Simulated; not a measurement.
# Ta3Al2N5: from a guess to a relaxed structure

The task: take a trial cell of Ta3Al2N5 to zero force and stress.

Method: DFT PBE, scalar-relativistic, plane waves, PAW.

1 further run of the same task is left out (it didn't finish).

## 1. The structure to begin with

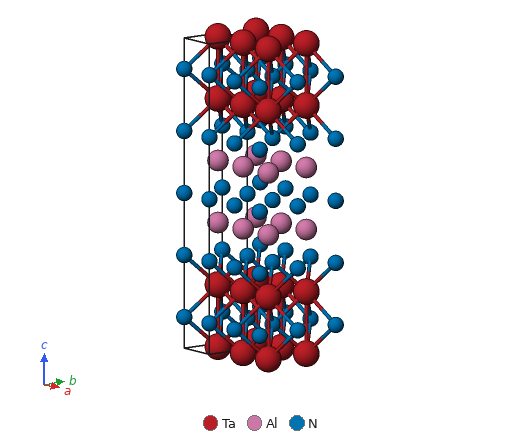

The starting structure, seen slightly off an axis (tantalum red, aluminium pink, nitrogen blue). 3×2×1 cells are drawn. Atoms on the faces are drawn again on the opposite ones.

Coordinates:

```cif
data_structure
_symmetry_space_group_name_H-M 'P-6m2'
_symmetry_Int_Tables_number 187
_cell_length_a 3.1510
_cell_length_b 3.1510
_cell_length_c 15.4602
_cell_angle_alpha 90.000
_cell_angle_beta 90.000
_cell_angle_gamma 120.000
_cell_volume 132.94
loop_
_atom_site_label
_atom_site_type_symbol
_atom_site_symmetry_multiplicity
_atom_site_Wyckoff_symbol
_atom_site_fract_x
_atom_site_fract_y
_atom_site_fract_z
_atom_site_occupancy
Ta1 Ta 2 g 0.00000 0.00000 0.80000 1
Ta2 Ta 1 a 0.00000 0.00000 0.00000 1
Al1 Al 2 g 0.00000 0.00000 0.40000 1
N1 N 2 i 0.66667 0.33333 0.70000 1
N2 N 2 i 0.66667 0.33333 0.90000 1
N3 N 1 f 0.66667 0.33333 0.50000 1
```

The start is an ordering of an alloy on its end members' structure types: elements ordered on the sites of the TaN type, Ta/Al on Ta (P-6m2, No. 187).

## 2. Probe: one point on a coarse mesh

Input file input.yaml:

```yaml
crystal:
  lattice:
    - [3.15102458, 0.0, 0.0]
    - [-1.57551229, 2.72886733, 0.0]
    - [0.0, 0.0, 15.46018326]
  atoms:
    - { symbol: Ta, position: [0.33333333, 0.66666667, 0.8] }
    - { symbol: Ta, position: [0.33333333, 0.66666667, 0.0] }
    - { symbol: Ta, position: [0.33333333, 0.66666667, 0.2] }
    - { symbol: Al, position: [0.33333333, 0.66666667, 0.4] }
    - { symbol: Al, position: [0.33333333, 0.66666667, 0.6] }
    - { symbol: "N", position: [0.0, 0.0, 0.7] }
    - { symbol: "N", position: [0.0, 0.0, 0.9] }
    - { symbol: "N", position: [0.0, 0.0, 0.1] }
    - { symbol: "N", position: [0.0, 0.0, 0.3] }
    - { symbol: "N", position: [0.0, 0.0, 0.5] }
basis:
  ecutwfc: 420
kpoints:
  mp_grid: { grid: [6, 6, 1] }
hamiltonian:
  xc: pbe
scf:
  occupations: { method: gaussian, width: 0.1 }
  lower_state_search: "off"
output:
  forces: true
  stress: true
  eigenvalues: true
```

Launch:

```
dft run input.yaml --threads 1 --pin off --max-ram 2560MiB --backend cpu --events-out ev --progress --plain --runs-dir out
```

The program printed, cut to the lines that bear on the results:

```text
Warning: RAYON_NUM_THREADS=1 ignored (pool sized by the plan → 1); use --threads N
[...]
Pseudopotentials: kind: paw
Pseudopotential: Ta, paw, valence charge 13, recommended cutoff 420 eV (normal), Ta.paw
Pseudopotential: Al, paw, valence charge 3, recommended cutoff 420 eV (normal), Al.paw
Pseudopotential: N, paw, valence charge 5, recommended cutoff 420 eV (normal), N.paw
Functional definition: PBE
[...]
Crystal: 10 atoms, lattice volume = 132.938 Å³
Basis set: ecut = 420 eV, 2571 PW (Γ), exchange–correlation on 48×48×216 points (8 copies of the dense FFT grid, shifted against one another)
Bands: 45, of which v1, the nominal top of the filled ones, is band 35 counted from 1 (34 counted from 0)
Symmetry: 12 space group operations
[...]
Entropy (-TS):   -0.008209 eV (-0.821 meV/atom)
Fermi energy:    12.283246 eV
[...]
--- Forces (eV/Å), atoms counted from 1 ---
  atom   1  Ta     0.00000000     0.00000000    -0.89452290
  atom   2  Ta     0.00000000     0.00000000     0.00000000
  atom   3  Ta     0.00000000     0.00000000     0.89452290
  atom   4  Al     0.00000000     0.00000000     0.63407979
  atom   5  Al     0.00000000     0.00000000    -0.63407979
  atom   6  N      0.00000000     0.00000000     0.38675280
  atom   7  N      0.00000000     0.00000000     0.11717761
  atom   8  N      0.00000000     0.00000000    -0.11717761
[...]
--- Stress (GPa, compression-positive) ---
      -34.002081      -0.000000      -0.000000
       -0.000000     -34.002081      -0.000000
       -0.000000      -0.000000     -54.045876
  P = ⅓ Tr σ = -40.6833 GPa (-406.833 kbar)
--- Band table (eV; the first three rows and the last of 7) ---
[...]
```

Wall time 15 s (1 thread of Intel Xeon at 2.50GHz (Skylake/Cascade Lake), shared host); peak memory 0.36 GiB.

From the probe: pressure -40.7 GPa, largest force 0.89 eV/Å, gap on this mesh none (metal). A cheap, loose relaxation comes first.

## 3. Spin check on a coarse mesh

Changes to input.yaml since step 2:

```diff
@@ -6,5 +6,5 @@
   atoms:
-    - { symbol: Ta, position: [0.33333333, 0.66666667, 0.8] }
-    - { symbol: Ta, position: [0.33333333, 0.66666667, 0.0] }
-    - { symbol: Ta, position: [0.33333333, 0.66666667, 0.2] }
+    - { symbol: Ta, position: [0.33333333, 0.66666667, 0.8], spin: 1.0 }
+    - { symbol: Ta, position: [0.33333333, 0.66666667, 0.0], spin: 1.0 }
+    - { symbol: Ta, position: [0.33333333, 0.66666667, 0.2], spin: 1.0 }
     - { symbol: Al, position: [0.33333333, 0.66666667, 0.4] }
@@ -29 +29,4 @@
   eigenvalues: true
+  populations: true
+magnetization:
+  spin_polarized: true
```

Launch:

```
dft run input.yaml --threads 1 --pin off --max-ram 2560MiB --backend cpu --events-out ev --progress --plain --runs-dir out
```

The program printed, cut to the lines that bear on the results:

```text
[...]
SCF converged after 18 iterations
Magnetization: 0.0000 μB (35.0000 up, 35.0000 down)
Absolute magnetization: 0.0000 μB (∫|ρ↑−ρ↓|, with the PAW one-centre terms)
Spin contamination: 0.0000 ħ² per cell (⟨S²⟩ above its minimum at these occupations)
[...]
Free energy (F): -32795.433778 eV
[...]
E sigma→0 (E₀):  -32795.429674 eV
Entropy (-TS):   -0.008209 eV (-0.821 meV/atom)
Fermi energy:    12.283240 eV
[...]
--- Löwdin populations: 10 sites ---
  site symbol       q [e]    m [muB]
     0     Ta     12.1021     0.0000
     1     Ta     12.1347    -0.0000
     2     Ta     12.1021     0.0000
     3     Al      2.1971     0.0000
     4     Al      2.1971     0.0000
     5      N      5.7638     0.0000
     6      N      5.7521    -0.0000
     7      N      5.7521    -0.0000
     8      N      5.7638     0.0000
     9      N      5.7761    -0.0000
  spilling = 0.006554 (of n_electrons = 70.000000)
```

It took 35 s on 1 thread of Intel Xeon at 2.50GHz (Skylake/Cascade Lake), shared host; peak memory 0.42 GiB.

By site:

| atom | Löwdin electrons |
| --- | --- |
| Ta1 | 12.10 |
| Ta2 | 12.13 |
| Ta3 | 12.10 |
| Al4 | 2.20 |
| Al5 | 2.20 |
| N6 | 5.76 |
| N7 | 5.75 |
| N8 | 5.75 |
| N9 | 5.76 |
| N10 | 5.78 |

The Löwdin counts miss 0.46 of the 70 electrons, which the atomic orbitals do not span, so they are no charges.

The same cell is solved with trial moments on Ta. The largest site moment that stays is 0.00 μB and the cell's total 0.00 μB. The workflow keeps spin only above 0.25 μB on a site, so the next run goes without spin.

(Continued in part 2 of 4.)
